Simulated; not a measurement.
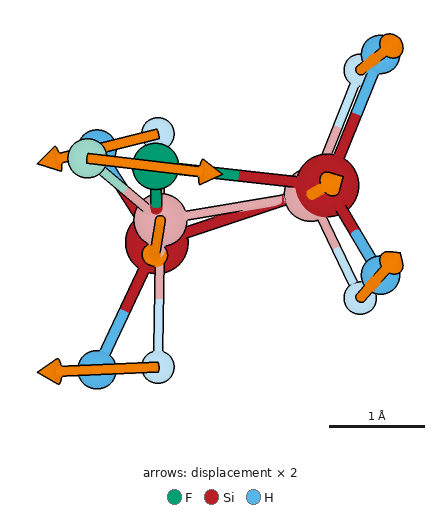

A relaxation of Si2H4F (charge +1). The starting structure is drawn faded, the final one solid; orange arrows show the displacements, magnified 2 times. The two geometries are superimposed by the best rigid fit.

The picture is a ball-and-stick view, seen at a tilt.

Theory: RKS PBE-D4/def2-SVP.

Input
```yaml
crystal:
  periodic: [false, false, false]
  atoms:
    - {symbol: F, position_ang: [-1.699130, -0.403910, 0.715394]}
    - {symbol: Si, position_ang: [-0.589681, -0.040323, -0.522226]}
    - {symbol: Si, position_ang: [0.761830, 0.074267, 0.503385]}
    - {symbol: H, position_ang: [-0.185833, -1.242254, -1.414497]}
    - {symbol: H, position_ang: [-0.671083, 1.407477, -1.071019]}
    - {symbol: H, position_ang: [0.954709, 1.396721, 1.062438]}
    - {symbol: H, position_ang: [1.429188, -1.191979, 0.726525]}
basis:
  gaussian: {orbitals: def2-SVP}
total_charge: 1
hamiltonian: {xc: pbe, dispersion: d4}
relax: {f_tol: 0.03, max_steps: 250}
```

Command:
```bash
dft run in.yaml --threads 2 --pin off --events-out ev --progress --plain --max-ram 4352MiB
```

> Describe the change and its energy.

After 11 geometry steps the energy has fallen by 641.7 kJ/mol. The largest force component goes from 19 to 0.0035 eV/Å. The largest move after the best rigid fit is that of F1, 0.74 Å. Largest moves by element: F 0.74 Å, H 0.68 Å, Si 0.55 Å. Some distances before and after: F1–Si3 2.516 → 1.868 Å, Si2–Si3 1.700 → 2.277 Å, F1–Si2 1.701 → 1.868 Å, Si2–H4 1.550 → 1.491 Å. Bond angles that change, for instance: F1–Si2–Si3 95.4° → 52.5°, Si3–Si2–H4 101.1° → 120.4°, H6–Si3–H7 132.6° → 119.1°.

Cost: the run behind this (7 atoms in its input) took 10 s on 2 threads of Arm Neoverse V2. The host was shared, so the time is rough. The program was a development build.
